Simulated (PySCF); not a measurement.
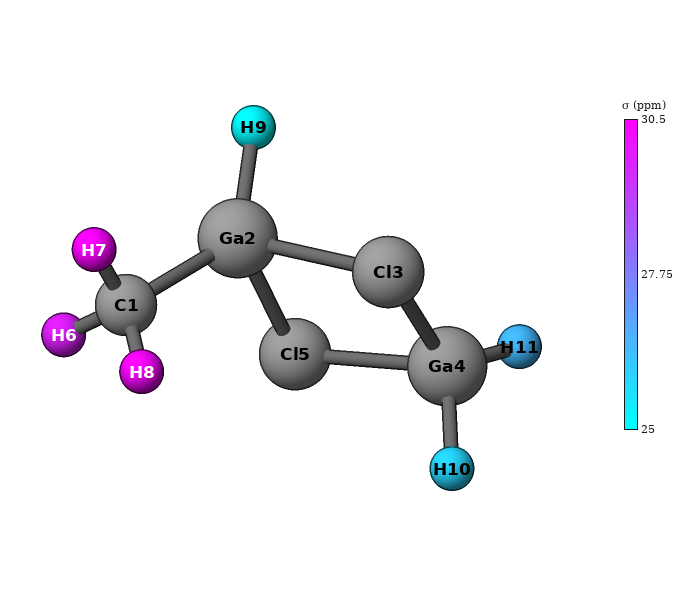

Atoms are coloured by their isotropic NMR shieldings (H only, the others grey). Geometry: a frame of a GFN2-xTB molecular-dynamics simulation, not a minimum. Properties computed with GIAO PBE0/pcSseg-1 NMR shielding, non-relativistic, gas phase (PySCF 2.14.0).

Give the isotropic NMR shieldings of the H atoms atom by atom.

```json
{"atom": "H6", "σ (ppm)": "29.83"}
{"atom": "H7", "σ (ppm)": "30.42"}
{"atom": "H8", "σ (ppm)": "30.37"}
{"atom": "H9", "σ (ppm)": "25.12"}
{"atom": "H10", "σ (ppm)": "25.87"}
{"atom": "H11", "σ (ppm)": "26.50"}
```

Timing: the PBE0/pcSseg-1 NMR shielding run behind this (11 atoms in its input) took 48 s on one thread (processor not recorded).
